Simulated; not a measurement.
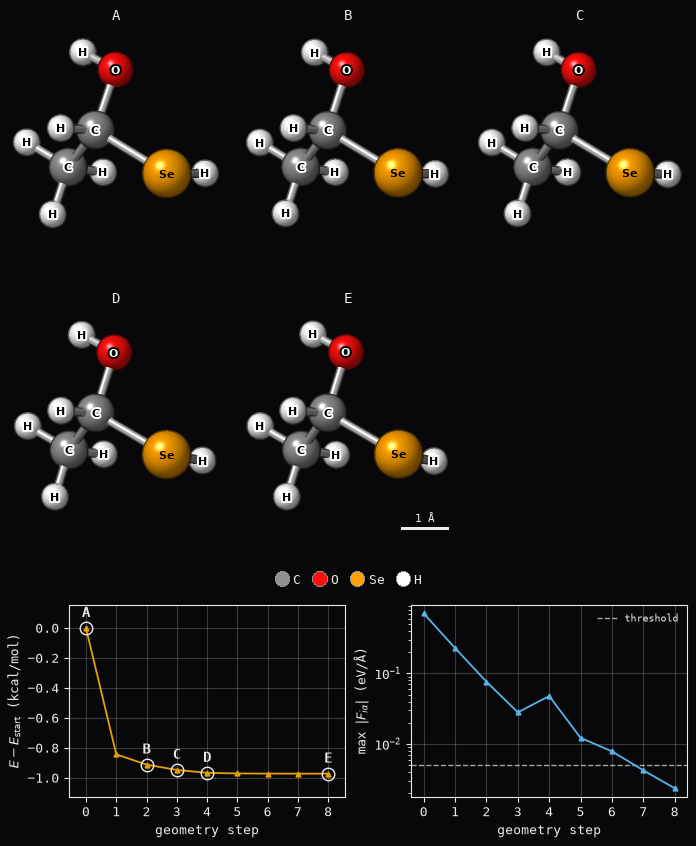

Frames of a relaxation of C₂H₆OSe, marked on the history of the run. The picture is a ball-and-stick view, seen at a tilt.

The start comes from PBE-D4/def2-SVP.

Computed with RKS PBE0-D4/def2-TZVP. Settings: force threshold 0.005 eV/Å; at most 150 steps.

Question: Describe the path.

Answer: Over 8 geometry steps the energy falls by 0.97 kcal/mol. Largest force component: 0.71 eV/Å at the start, 0.0024 eV/Å at the end. The largest move after the best rigid fit is that of an H atom, 0.12 Å. By element the largest moves are H 0.12 Å, Se 0.05 Å, O 0.03 Å, C 0.02 Å. Some distances before and after: C–Se 1.985 → 1.956 Å, C–H 1.119 → 1.098 Å, H–Se 1.486 → 1.469 Å, H–O 0.977 → 0.963 Å. The run took 23 s on 4 threads of Arm Neoverse V2, on a shared host. From step 0 to 2: an H atom moves most (0.04 Å), energy −0.91 kcal/mol. From step 2 to 3: energy −0.04 kcal/mol. From step 3 to 4: an H atom moves most (0.07 Å), energy −0.02 kcal/mol. From step 4 to 8: an H atom moves most (0.02 Å), energy −0.01 kcal/mol.
